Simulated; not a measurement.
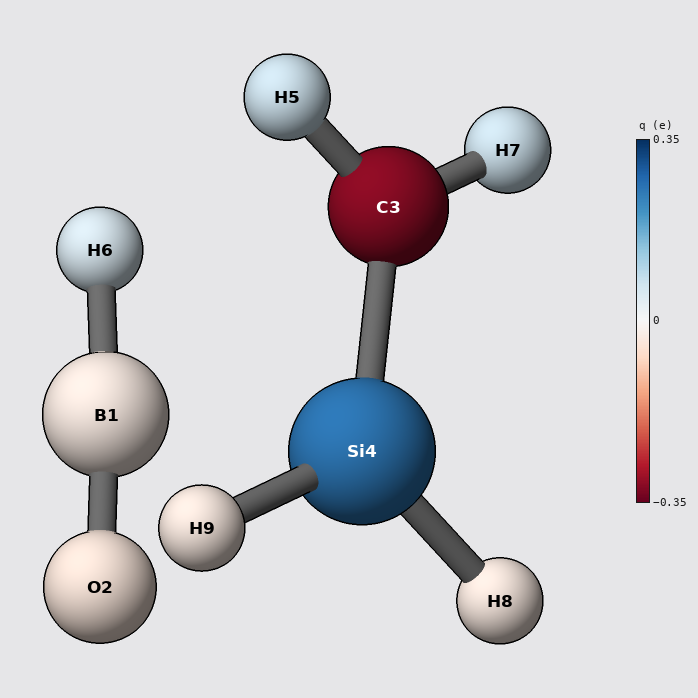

Atoms are coloured by their Mulliken charges. The geometry was computed by an optimisation with PBE-D4/def2-SVP. No frequency run is at hand to confirm it as a minimum. Method: RKS PBE-D4/def2-SVP.

List the Mulliken charges.

```
atom  value (e)
  B1      −0.03
  O2      −0.04
  C3      −0.31
 Si4       0.25
  H5       0.07
  H6       0.05
  H7       0.07
  H8      −0.03
  H9      −0.03
```

Mulliken values depend strongly on the basis set and can even reverse the polarity of a bond.

The run behind this (9 atoms in its input) needed 61 s (wall time) on 2 threads of Arm Neoverse V1. The host was shared, so the time is rough. The program was a development build.
